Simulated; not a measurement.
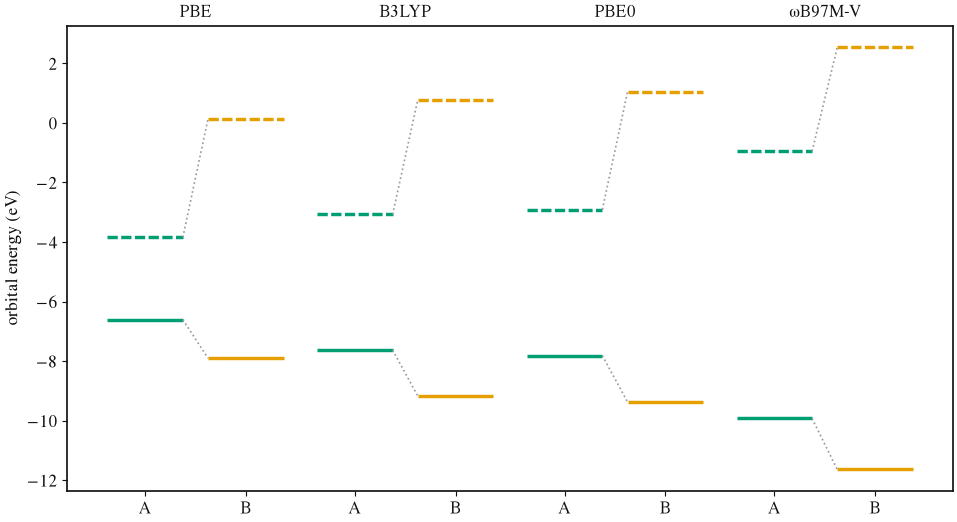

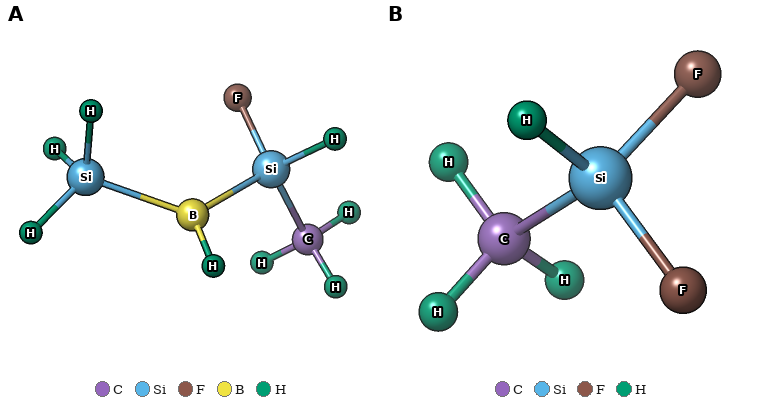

One change: A, CH₈BFSi₂ (SMILES C[Si@@H](F)B[SiH3]), becomes B, CH₄F₂Si (SMILES C[SiH](F)F). BSiH₄ (bound through B) on Si is replaced by F. HOMO (solid) and LUMO (dashed) computed in def2-TZVPP at PBE0-D4/def2-TZVP geometries, both minima by their frequencies, gas phase. Empty levels above zero depend strongly on the basis.

What does the change do to HOMO and LUMO?

PBE: the HOMO falls by 1.30 eV, the LUMO rises by 3.99 eV, and the separation goes from 2.77 to 8.05 eV. B3LYP: the HOMO falls by 1.54 eV, the LUMO rises by 3.86 eV, and the separation goes from 4.56 to 9.95 eV. PBE0: the HOMO falls by 1.56 eV, the LUMO rises by 3.96 eV, and the separation goes from 4.91 to 10.42 eV. ωB97M-V: the HOMO falls by 1.71 eV, the LUMO rises by 3.49 eV, and the separation goes from 8.98 to 14.18 eV.

Do the functionals agree on the effect?

They agree on the direction for both levels; the HOMO shift lies between −1.71 and −1.30 eV and the LUMO shift between 3.49 and 3.99 eV, while the separations themselves differ by up to 6.2 eV between functionals.

Note: one conformer of each flexible molecule.
